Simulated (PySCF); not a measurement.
**C3H7BO4: runs on many settings**

Aim: see how C3H7BO4 (`OB(O)C1OCCO1`) answers to the choice of functional, basis, grid and SCF options.

Programs: PySCF 2.14.0, with density-fitted response routines of our own. Each step states its level of theory. These are calculated values for one molecule in the gas phase, unless marked as measured. Atoms count from 0, in the outputs and in this text.

### Step 1. The starting structure

15 atoms, charge 0, multiplicity 1; geometry from: GFN2-xTB.

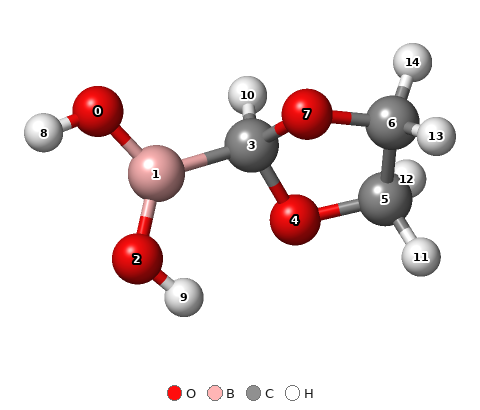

The starting geometry (oxygen red, boron pink, carbon grey, hydrogen white), atoms numbered.

### Step 2. Nuclear shieldings: PBE0/pcSseg-1

Job settings and geometry (Å):

```
{"job": {"kind": "nmr", "xc": "PBE0", "basis": "pcSseg-1"}, "charge": 0, "multiplicity": 1}
O     -2.647562     0.879875    -1.234603
B     -1.886092     0.258392    -0.327181
O     -2.384280    -0.119026     0.867096
C     -0.336010    -0.064080    -0.687695
O      0.193261    -0.986645     0.255440
C      1.597348    -0.826626     0.208623
C      1.798915     0.568438    -0.430368
O      0.489162     1.072579    -0.572307
H     -3.545327     1.057416    -0.946299
H     -1.751548    -0.572589     1.427587
H     -0.212352    -0.493769    -1.705087
H      1.979037    -0.889790     1.229495
H      2.053084    -1.614676    -0.403201
H      2.360566     1.257435     0.200938
H      2.287384     0.481054    -1.410004
```

Method: GIAO PBE0/pcSseg-1 NMR shielding, non-relativistic, gas phase.

The run is started by

```bash
$ OMP_NUM_THREADS=1 python probes_run.py task.json out
```

One launch serves the whole session: the jobs run in the order shown.

Log:

```text
coarse grid: 13032 points
cycle   1  E = -443.5531954809  dE =  1.358e+00  |g| = 1.057e+00  |ddm| = 3.362e+00
cycle   2  E = -443.3686301862  dE =  1.846e-01  |g| = 1.483e+00  |ddm| = 1.526e+00
cycle   3  E = -443.7461060277  dE = -3.775e-01  |g| = 8.184e-02  |ddm| = 9.405e-01
cycle   4  E = -443.7472827610  dE = -1.177e-03  |g| = 3.207e-02  |ddm| = 7.227e-02
cycle   5  E = -443.7474565626  dE = -1.738e-04  |g| = 1.271e-02  |ddm| = 2.612e-02
cycle   6  E = -443.7474819175  dE = -2.535e-05  |g| = 2.754e-03  |ddm| = 7.962e-03
cycle   7  E = -443.7474833319  dE = -1.414e-06  |g| = 6.884e-04  |ddm| = 2.503e-03
final grid: 127272 points
cycle   8  E = -443.8350566670  dE = -3.529e-05  |g| = 1.493e-02  |ddm| = 2.322e-02
cycle   9  E = -443.8350144551  dE =  4.221e-05  |g| = 2.170e-02  |ddm| = 1.900e-02
cycle  10  E = -443.8350955364  dE = -8.108e-05  |g| = 8.811e-04  |ddm| = 1.156e-02
cycle  11  E = -443.8350957037  dE = -1.673e-07  |g| = 2.321e-04  |ddm| = 9.653e-04
cycle  12  E = -443.8350957130  dE = -9.285e-09  |g| = 8.458e-05  |ddm| = 1.882e-04
cycle  13  E = -443.8350957141  dE = -1.119e-09  |g| = 2.559e-05  |ddm| = 6.229e-05
cycle  14  E = -443.8350957142  dE = -1.122e-10  |g| = 6.335e-06  |ddm| = 1.841e-05
converged SCF energy = -443.8350957142

GIAO shielding tensors (ppm)
atom      isotropic    diamagn.    paramagn.     s11        s22        s33       span
  0 O      223.781     383.624    -159.843    120.088    262.198    289.056    168.968
  1 B       75.512     193.124    -117.612     57.922     74.203     94.412     36.490
  2 O      216.242     388.455    -172.212     89.274    259.694    299.759    210.485
  3 C       84.696     250.903    -166.207     48.312     94.568    111.208     62.896
  4 O      253.121     401.703    -148.582    149.693    279.194    330.476    180.783
  5 C      119.581     246.013    -126.432     84.437    105.351    168.956     84.520
  6 C      118.219     247.155    -128.936     80.846    104.369    169.441     88.595
  7 O      249.605     399.174    -149.569    143.720    278.440    326.655    182.934
  8 H       27.318      28.263      -0.944     21.371     22.810     37.774     16.403
  9 H       26.177      33.602      -7.425     18.201     26.480     33.851     15.650
 10 H       27.299      31.740      -4.442     23.556     25.820     32.520      8.964
 11 H       27.748      29.961      -2.213     23.403     25.740     34.102     10.699
 12 H       27.897      29.499      -1.602     23.522     25.997     34.172     10.649
 13 H       27.621      29.533      -1.913     23.759     25.375     33.728      9.968
 14 H       27.936      29.476      -1.540     23.203     26.315     34.290     11.087
```

It took 87 s on 1 thread, shared host.

The references, computed at this level on geometries of the same kind, shield at (ppm): 1H TMS 31.72, 13C TMS 186.9, 17O H2O 336.1, 11B BF3·OEt2 100.1. Their shielding less the atom's gives the shift. The references are single molecules in the gas phase, so shifts against H2O, NH3, PH3, H3PO4 or CFCl3 are not on the usual liquid scales and can be off by tens of ppm. Atoms listed in one row are averaged.

```csv
atoms,environment,σ (ppm),δ (ppm),δ scaled to CDCl3
C3,sp3 carbon bearing two oxygens,84.7,102.2,97.9
"C5, C6",sp3 CH2 bonded to O,118.9,68.0,64.5
"H8, H9",hydrogen on an oxygen bonded to B,26.75,4.97,–
H10,hydrogen on an sp3 carbon bearing two oxygens,27.30,4.42,4.27
"H11, H13",hydrogen on an sp3 CH2 bonded to O,27.68,4.03,3.91
"H12, H14",hydrogen on an sp3 CH2 bonded to O,27.92,3.80,3.69
"O0, O2","oxygen bonded to B, H",220.0,116.1,–
"O4, O7",ether oxygen,251.4,84.7,–
B1,"boron bonded to C, 2 O",75.5,24.6,–
```

The scaled column applies a straight-line fit of computed shieldings to shifts measured in CDCl3 (root-mean-square error 0.16 ppm for H, 1.9 ppm for C).

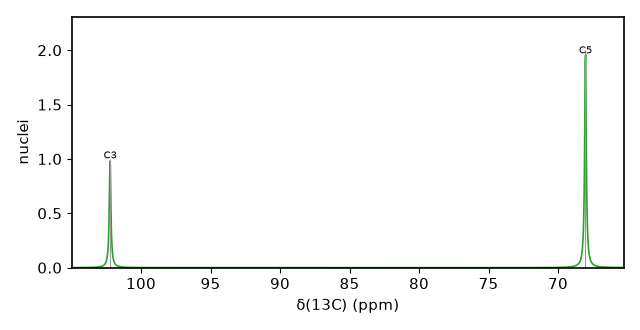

13C lines at the computed shifts, without couplings. Lines are broadened to a width of 0.14 ppm (Lorentzian).

The run also stored atomic charges by several schemes (e):

```csv
atoms,Mulliken,IAO,Hirshfeld,ESP fit
"O0, O2",-0.40,-0.54,-0.26,-0.72
B1,0.57,0.53,0.25,0.60
C3,0.15,0.10,0.03,0.36
"O4, O7",-0.53,-0.40,-0.16,-0.45
"C5, C6",0.03,-0.08,0.00,0.08
```

ESP fit charges:

O0 -0.74; B1 0.60; O2 -0.70; C3 0.36; O4 -0.52; C5 0.18; C6 -0.02; O7 -0.38; H8 0.50; H9 0.45; H10 0.03; H11 0.06; H12 0.02; H13 0.10; H14 0.06

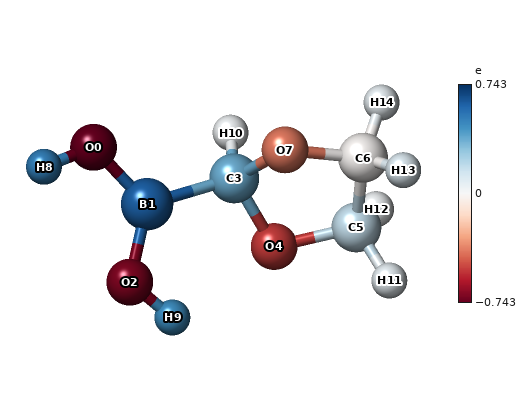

ESP fit charges, as colours on the atoms.

Mayer bond orders: O0–B1 1.28, B1–O2 1.28, B1–C3 0.84, C3–O4 0.90, O4–C5 0.93, C5–C6 1.02, C6–O7 0.93, O7–C3 0.92.

Ring of atoms C3, O4, C5, C6, O7: NICS(0) -11.1, NICS(1) -4.1, NICS(1)zz -9.2 ppm (means of both faces).

Orbitals, density, ELF and potential are computed afterwards from the orbital file.

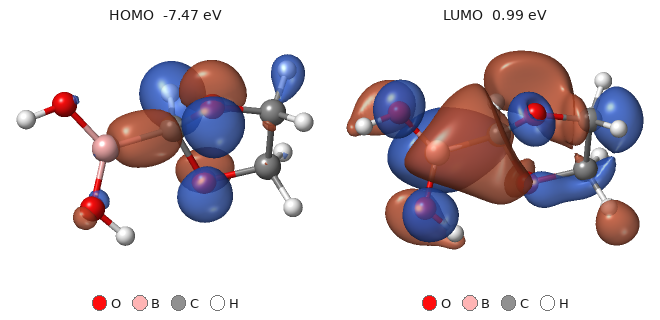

PBE0/pcSseg-1 orbitals near the gap, drawn at the value that encloses 70 % of each; the two colours are the two signs.

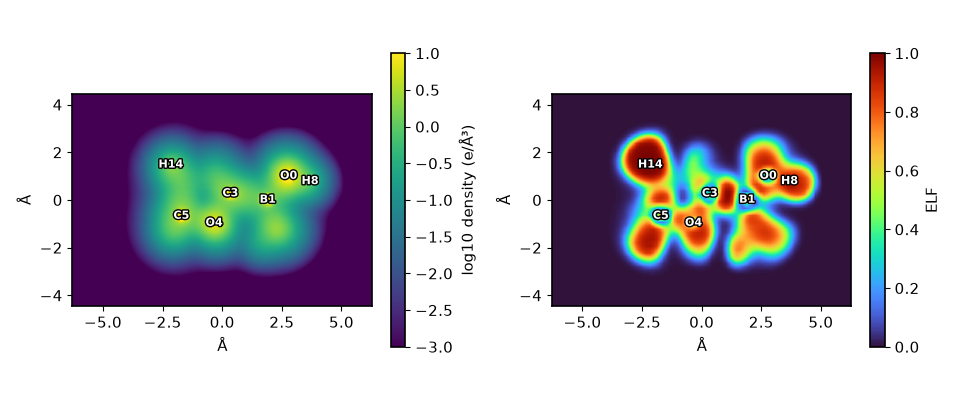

Density (left) and ELF (right) in a plane through or near 7 of the atoms.

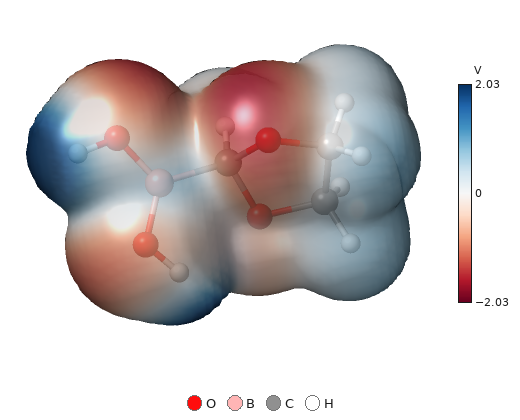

The potential that a unit positive charge feels on the 0.002 e/bohr³ surface, from -1.49 V near O7 to 2.03 V near H8.

### Step 3. Excited states and response: PBE0/def2-SVPD

The job, as its differences from that of step 2:

```diff
@@ -1,2 +1,2 @@
-{"job": {"kind": "nmr", "xc": "PBE0", "basis": "pcSseg-1"}, "charge": 0, "multiplicity": 1}
+{"job": {"kind": "uv", "xc": "PBE0", "basis": "def2-SVPD", "nstates": 6, "ntriplets": 2}, "charge": 0, "multiplicity": 1}
 O     -2.647562     0.879875    -1.234603
```

With the program's defaults for keys left out, this is: TDDFT PBE0/def2-SVPD, vertical, gas phase, core orbitals frozen in the response.

Log:

```text
coarse grid: 13032 points
cycle   1  E = -443.3141139502  dE =  1.287e+00  |g| = 9.990e-01  |ddm| = 5.868e+00
cycle   2  E = -443.1081320394  dE =  2.060e-01  |g| = 1.457e+00  |ddm| = 3.379e+00
cycle   3  E = -443.4988588282  dE = -3.907e-01  |g| = 7.225e-02  |ddm| = 2.119e+00
cycle   4  E = -443.4997520945  dE = -8.933e-04  |g| = 2.990e-02  |ddm| = 1.303e-01
cycle   5  E = -443.4999014647  dE = -1.494e-04  |g| = 1.327e-02  |ddm| = 5.945e-02
cycle   6  E = -443.4999320776  dE = -3.061e-05  |g| = 2.232e-03  |ddm| = 2.089e-02
cycle   7  E = -443.4999330850  dE = -1.007e-06  |g| = 6.994e-04  |ddm| = 4.100e-03
final grid: 127272 points
cycle   8  E = -443.5856747020  dE = -3.914e-05  |g| = 1.397e-02  |ddm| = 1.505e-01
cycle   9  E = -443.5856336965  dE =  4.101e-05  |g| = 2.057e-02  |ddm| = 4.387e-02
cycle  10  E = -443.5857112300  dE = -7.753e-05  |g| = 9.589e-04  |ddm| = 2.858e-02
cycle  11  E = -443.5857114452  dE = -2.152e-07  |g| = 2.296e-04  |ddm| = 1.708e-03
cycle  12  E = -443.5857114545  dE = -9.345e-09  |g| = 9.346e-05  |ddm| = 3.941e-04
cycle  13  E = -443.5857114560  dE = -1.487e-09  |g| = 2.927e-05  |ddm| = 1.246e-04
cycle  14  E = -443.5857114562  dE = -1.593e-10  |g| = 6.922e-06  |ddm| = 4.758e-05
converged SCF energy = -443.5857114562

Static polarisability (au): isotropic 63.260, principal 53.418 61.238 75.125

Singlet excitations
state   eV       nm        f      main configurations
  1   6.7005    185.0   0.00633   H->L 0.77, H->L+1 0.20
  2   6.9598    178.1   0.00144   H->L+1 0.47, H->L+2 0.25, H->L 0.14
  3   7.1286    173.9   0.00725   H-1->L 0.70, H-1->L+1 0.13
  4   7.4721    165.9   0.00632   H->L+2 0.65, H->L+1 0.21
  5   7.5060    165.2   0.00539   H-1->L+1 0.56, H-1->L+2 0.29
  6   7.6725    161.6   0.06653   H->L+3 0.93

Triplet excitations (Tamm-Dancoff, eV): 6.3937 6.7113
```

It took 2.1 min on 1 thread, shared host.

The orbitals next to the gap, with their largest atomic shares:

```csv
orbital,eV,atoms
HOMO−3,-9.67,"O7 25 %, O2 18 %, C5 10 %"
HOMO−2,-9.50,"O2 40 %, O0 34 %, B1 7 %"
HOMO−1,-7.99,"O4 39 %, O7 26 %, C5 9 %"
HOMO,-7.60,"O7 33 %, O4 19 %, C3 16 %"
LUMO,0.19,"B1 42 %, O0 12 %, O2 9 %"
LUMO+1,0.76,"B1 21 %, O0 16 %, O2 13 %"
LUMO+2,0.90,"O0 13 %, B1 12 %, C5 11 %"
```

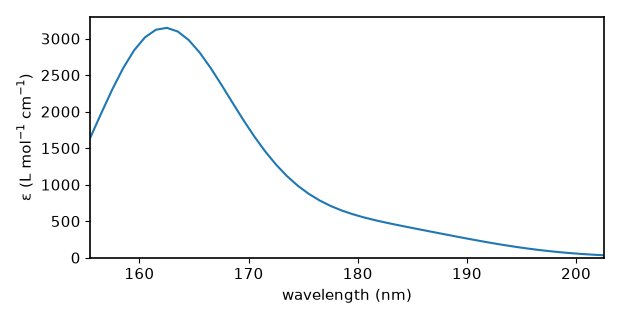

Absorption spectrum: each of the 6 states is a Gaussian band of 0.4 eV half-width at 1/e. Beyond the last state computed it falls off for lack of states.

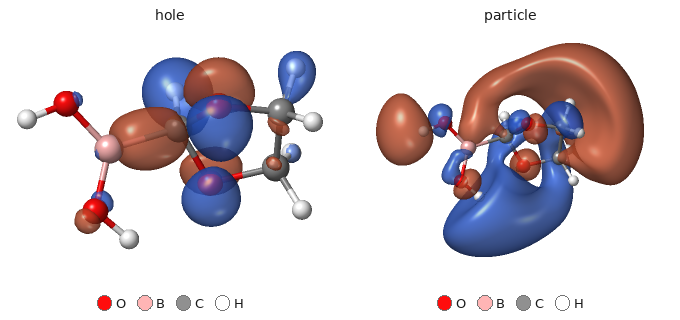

Leading natural transition orbitals of singlet state 6: the electron leaves the hole (left) for the particle orbital (right).

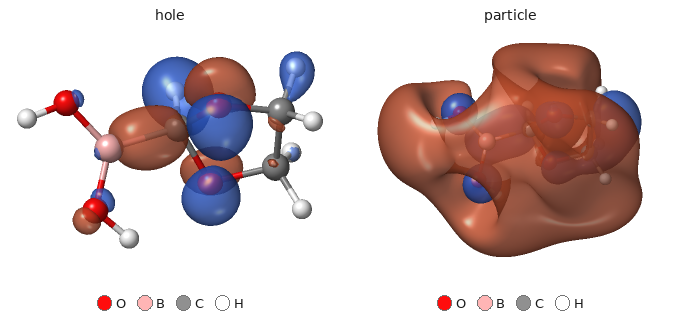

Leading natural transition orbitals of singlet state 1: the electron leaves the hole (left) for the particle orbital (right).

Ground-state properties from the same run:

```csv
property,computed
dipole moment (D),1.64
polarisability (Å³),9.37
HOMO–LUMO gap (eV),7.79
−ε(HOMO) (eV),7.60
```

(Part 1 of 3 ends here.)
